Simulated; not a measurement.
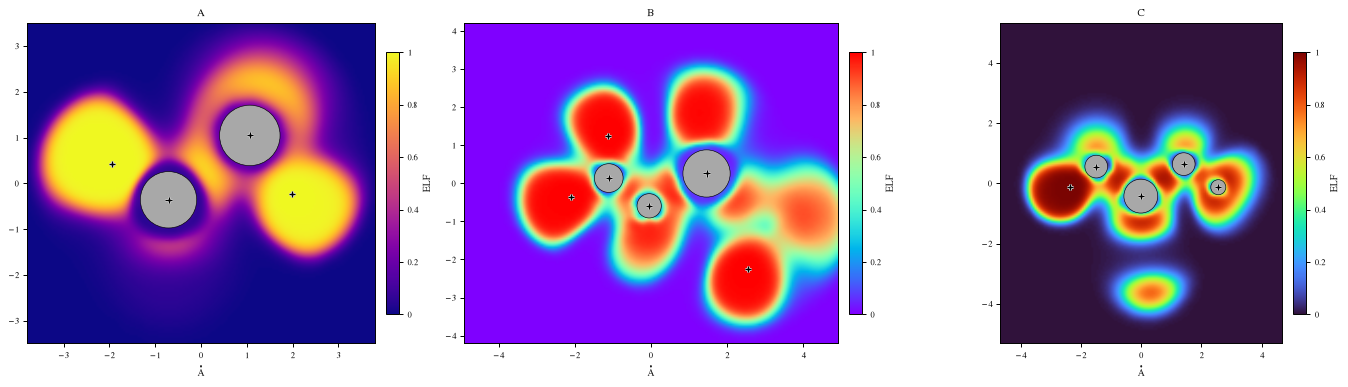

The ELF of 3 systems, each on a plane through atoms (crosses mark nuclei in the plane; grey discs cover the cores).

All numbers below come from SCF B3LYP, Gaussian basis.

System 1: BrH3SeSi, the plane of atoms Se1, Si2 and H6. 

```xyz
6

Se   -1.2240   -1.3740   -0.1533
Si    0.4564    0.0645    0.3323
Br   -0.3076    2.2010    0.3345
H    -1.3998   -0.6092   -1.5166
H     1.5165   -0.0872   -0.6988
H     1.0007   -0.2591    1.6557
```

System 2: C2H8FGaS, the plane of atoms S2, C4 and F5. 

```xyz
13

C    -1.1626    1.3180    0.3215
S    -0.2613    0.1235   -0.6381
Ga    1.9072    0.2531   -0.1357
C    -0.8650   -1.5110   -0.2833
F    -0.2026   -2.4301   -1.0741
H    -1.0252    1.1066    1.4021
H    -2.2409    1.2592    0.0677
H    -0.7855    2.3361    0.0936
H     2.7651    0.3783   -1.4925
H     2.3488   -1.0744    0.6616
H     2.1637    1.5467    0.7884
H    -0.6891   -1.7481    0.7862
H    -1.9525   -1.5578   -0.4974
```

System 3: CH6NOPSi (SMILES C=N[SiH](O)P), the plane of atoms H6, C1 and H7. 

```csv
atom,x (Å),y (Å),z (Å)
C,1.5960,0.8033,0.9193
N,0.4300,0.2605,0.8587
Si,-0.1377,-0.1476,-0.7230
O,0.4018,-1.6875,-0.9553
P,-2.3244,-0.1650,-0.6457
H,2.2479,1.0200,0.0518
H,2.0043,1.0841,1.9048
H,0.4189,0.7795,-1.7295
H,0.2950,-2.2526,-0.1754
H,-2.4865,1.1299,-0.1036
H,-2.4454,-0.8247,0.5980
```

Match each panel to its system.

Answer. Panel A is system 1, BrH3SeSi: the plane holds Se, Si and H. Si–Se (2.26 Å): the ELF peaks at about 0.90 between the atoms: localised, covalent bonding. Panel B is system 3, CH6NOPSi: the plane holds C, N, Si and H. C–N (1.29 Å): the ELF peaks at about 0.90 between the atoms; a covalent bond. Panel C is system 2, C2H8FGaS: the plane holds C, S, F and H. C–F (1.38 Å): the ELF peaks at about 0.80 between the atoms (a shared but strongly polarised pair).

Time and hardware: 3 timed runs behind this (inputs of 6 to 13 atoms) took 3.6 to 17 s of wall time each, on one thread of Arm Neoverse V1. The hosts were shared, and the program was a development build.
